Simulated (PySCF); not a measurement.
Excited-state calculation, with input and output: C$_{3}$H$_{14}$Si$_{3}$

System: C$_{3}$H$_{14}$Si$_{3}$, SMILES CCC[SiH]([SiH3])[SiH3].
Method: TDDFT B97-D/pcseg-1, vertical, gas phase, core orbitals frozen in the response (PySCF 2.14.0).

The geometry comes from this level: GFN2-xTB. It belongs to a series of runs on one base structure; here: B97-D/pcseg-1; 12 states.

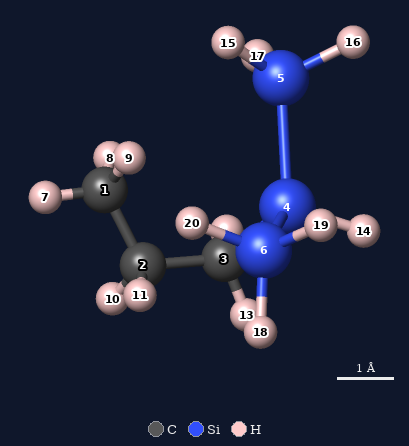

Figure 1. The structure (ball-and-stick view, seen at a tilt; atoms are numbered from 1 in the order of the input). Bond lengths as drawn: C–C 1.52 to 1.53 Å, C–H 1.09 Å, C–Si 1.92 Å, H–Si 1.47 to 1.48 Å and Si–Si 2.32 to 2.33 Å.

Summary:

```tsv
quantity	value
outcome	converged
total energy	−991.031674 hartree
HOMO	−6.91 eV
LUMO	−0.99 eV
dipole moment	1.07 D
mean polarisability	115.05 a.u.
lowest singlet excitation	6.15 eV
hardware	1 CPU thread, shared host
wall time	27 s
peak memory	0.71 GiB
```

Remarks:

Settings chosen away from the usual ones: B97-D/pcseg-1; 12 states.

Input file:
```
{"job": {"kind": "uv", "xc": "B97-D", "basis": "pcseg-1", "nstates": 12, "ntriplets": 5, "tda": false}, "charge": 0, "multiplicity": 1}
C     -1.802942     0.092985     1.013609
C     -1.698609    -0.702116    -0.280955
C     -0.817105    -0.023084    -1.324327
Si     1.017256     0.198909    -0.800915
Si     1.298405     2.132063     0.461132
Si     1.789186    -1.785668     0.131259
H     -2.516530    -0.374098     1.689670
H     -2.137025     1.109211     0.812706
H     -0.840289     0.143691     1.518151
H     -2.703514    -0.838835    -0.692892
H     -1.299107    -1.696326    -0.060573
H     -1.250554     0.948144    -1.574513
H     -0.851326    -0.616643    -2.240630
H      1.709361     0.411112    -2.096675
H      1.288377     1.857116     1.903067
H      2.583734     2.778025     0.183226
H      0.270799     3.155347     0.239939
H      1.459799    -2.991911    -0.635249
H      3.247387    -1.776513     0.274337
H      1.247547    -2.010730     1.476599
```

The first line tells a small driver script what to run in PySCF; the rest is the geometry in Å.

Launched with:
```bash
OMP_NUM_THREADS=1 python <driver script> task.json out
```

Output:
```
coarse grid: 16816 points
cycle   1  E = -990.9412199099  dE = -7.273e-02  |g| = 4.878e-01  |ddm| = 4.250e+00
cycle   2  E = -990.8430547756  dE =  9.817e-02  |g| = 7.656e-01  |ddm| = 1.409e+00
cycle   3  E = -991.0113111445  dE = -1.683e-01  |g| = 8.031e-02  |ddm| = 9.649e-01
cycle   4  E = -991.0132389290  dE = -1.928e-03  |g| = 3.286e-02  |ddm| = 1.690e-01
cycle   5  E = -991.0135495513  dE = -3.106e-04  |g| = 7.495e-03  |ddm| = 4.706e-02
cycle   6  E = -991.0135640952  dE = -1.454e-05  |g| = 2.050e-03  |ddm| = 1.179e-02
cycle   7  E = -991.0135655595  dE = -1.464e-06  |g| = 4.991e-04  |ddm| = 4.180e-03
final grid: 144616 points
cycle   8  E = -991.0316584865  dE = -5.070e-05  |g| = 7.341e-03  |ddm| = 4.475e-02
cycle   9  E = -991.0316339912  dE =  2.450e-05  |g| = 1.195e-02  |ddm| = 2.227e-02
cycle  10  E = -991.0316740798  dE = -4.009e-05  |g| = 8.345e-04  |ddm| = 1.379e-02
cycle  11  E = -991.0316743226  dE = -2.428e-07  |g| = 2.903e-04  |ddm| = 1.798e-03
cycle  12  E = -991.0316743458  dE = -2.321e-08  |g| = 7.853e-05  |ddm| = 4.120e-04
cycle  13  E = -991.0316743475  dE = -1.743e-09  |g| = 1.292e-05  |ddm| = 1.222e-04
cycle  14  E = -991.0316743476  dE = -6.003e-11  |g| = 3.563e-06  |ddm| = 2.561e-05
```

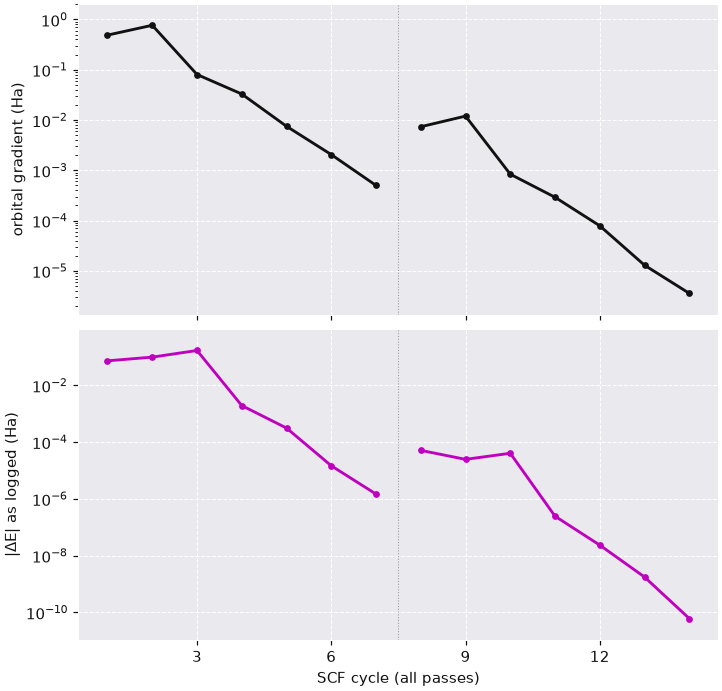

Figure 2. Convergence of the self-consistent field: orbital gradient and size of the energy change against the SCF cycle. The dotted line marks the change from a coarse to the final integration grid. The first 7 cycles use a coarse grid, the final grid takes over at cycle 8, and the field converges after 14 cycles in all.

```
converged SCF energy = -991.0316743476

Static polarisability (au): isotropic 115.054, principal 102.071 115.116 127.977

Singlet excitations
state   eV       nm        f      main configurations
  1   6.1521    201.5   0.01371   H->L 0.75, H-1->L 0.17
  2   6.3299    195.9   0.07155   H-1->L 0.66, H->L 0.15, H->L+1 0.10
  3   6.5544    189.2   0.00785   H-2->L 0.76, H->L+1 0.13
  4   6.7231    184.4   0.09089   H->L+1 0.65, H-2->L 0.13
  5   6.7659    183.2   0.08582   H-1->L+1 0.77
  6   6.8811    180.2   0.08413   H->L+2 0.68, H-1->L+2 0.15
  7   6.9982    177.2   0.00660   H-1->L+2 0.69, H-2->L+1 0.14, H->L+2 0.12
  8   7.2333    171.4   0.00513   H-3->L 0.62, H->L+3 0.26
  9   7.2890    170.1   0.02845   H->L+3 0.35, H-3->L 0.27, H-2->L+1 0.16
 10   7.3460    168.8   0.04140   H-1->L+3 0.32, H->L+3 0.27, H-2->L+1 0.20
 11   7.4123    167.3   0.00679   H-4->L 0.61, H-1->L+3 0.16, H-6->L 0.13
 12   7.4249    167.0   0.00268   H-5->L 0.39, H->L+4 0.21, H-2->L+2 0.10

Triplet excitations (Tamm-Dancoff, eV): 5.5949 5.6940 6.1208 6.2333 6.3954
```

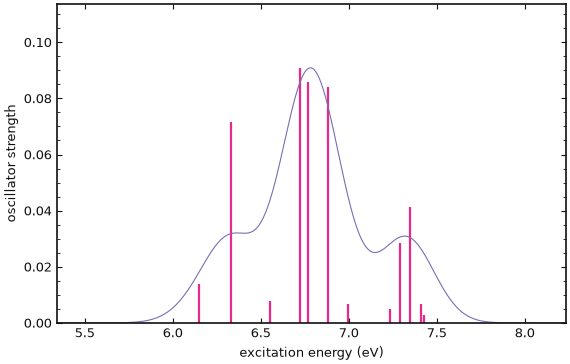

Figure 3. Computed excitations as sticks (degenerate states added up, dark ones marked on the axis), with a Gaussian envelope of 0.35 eV full width at half maximum, scaled to the tallest. Of the 12 states the lowest lies at 6.15 eV (f = 0.014); the strongest line is at 6.72 eV, or 184 nm (f = 0.091).

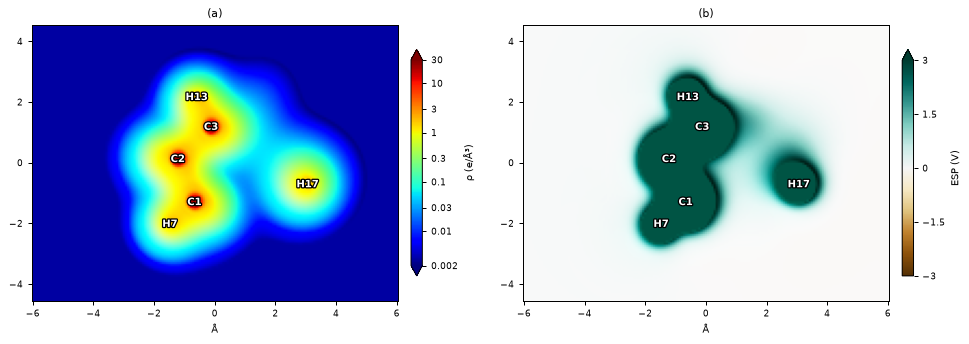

Figure 4. (a) total electron density; (b) molecular electrostatic potential on the plane of atoms C1, C2 and C3. Atoms in the plane: C and H. C–H (1.09 Å): ρ is about 2 e/Å³ halfway. The potential has no marked negative region in this plane.

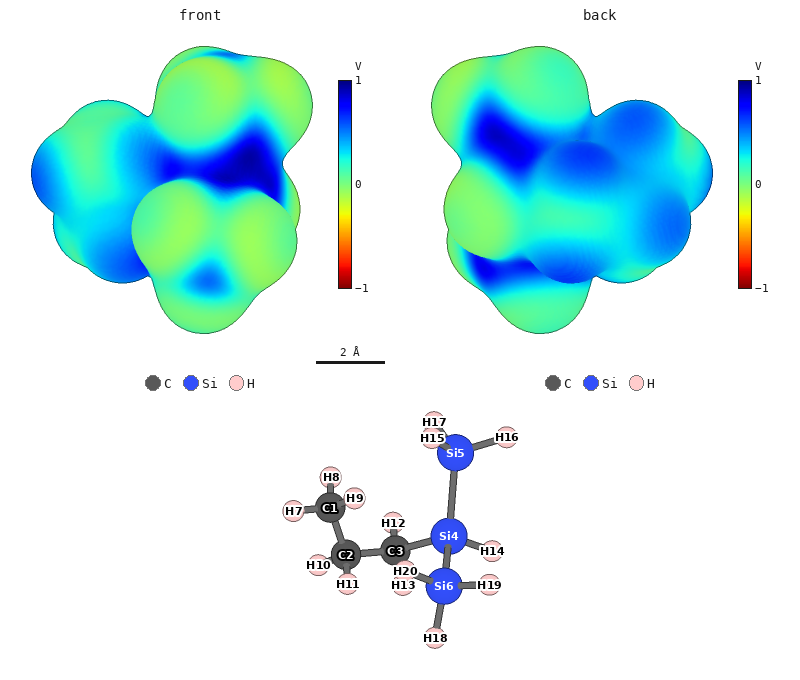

Figure 5. The molecular electrostatic potential painted on the density surface at 0.002 e/bohr³, seen at a tilt and from behind; red is negative and blue positive. The bare structure is drawn below in the same view. Its dipole moment is 1.07 D.

Hardware used: one thread of AMD EPYC 9R45. The machine was shared with other jobs.
